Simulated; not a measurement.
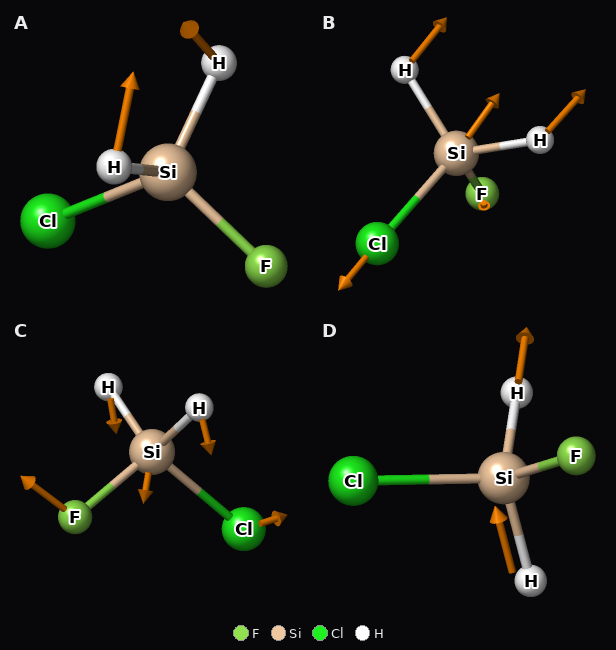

4 normal modes of one molecule or complex, as arrows. Harmonic vibrations computed with RKS PBE0-D4/def2-TZVP at a stationary point of the same level.

### Match the panels to the wavenumbers 248 cm⁻¹, 566 cm⁻¹, 966 cm⁻¹, 2286 cm⁻¹.

A: 966 cm⁻¹, H–Si–H bending
B: 566 cm⁻¹, Cl–Si stretching
C: 248 cm⁻¹, Cl–Si–F bending
D: 2286 cm⁻¹, out-of-phase stretching of 2 Si–H bonds

The PBE0-D4/def2-TZVP vibrational analysis behind this (5 atoms in its input) took 21 s (wall time) on 2 threads of AMD EPYC 7R13. The host was shared, and the program was a development build.
